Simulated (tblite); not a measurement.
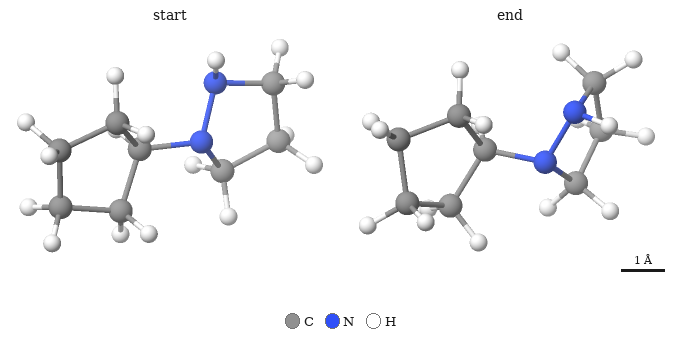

The structure of C₈H₁₆N₂ before (left) and after (right) a relaxation, at one scale.

Style: ball-and-stick. Shown at a tilt.

Computed with tblite, GFN2-xTB geometry optimisation, gas phase. 

> Describe what moved and what it gained.

The largest move after the best rigid fit is that of an H atom, 2.06 Å. Largest moves by element: H 2.06 Å, N 1.25 Å, C 0.55 Å. Among the contacts that change: C–C 1.513 → 1.545 Å, C–H 1.113 → 1.092 Å, N–N 1.440 → 1.421 Å, C–C 1.514 → 1.524 Å. Among the angles between lasting bonds that change: N–N–H 111.7° → 106.4°, N–C–H 112.3° → 107.7°, C–C–C 106.8° → 102.5°. Among other motions, torsion angles change about N–N by about 80°, C–N by about 70°, C–N by about 60°. After 264 geometry steps the energy has fallen by 30.4 kJ/mol.
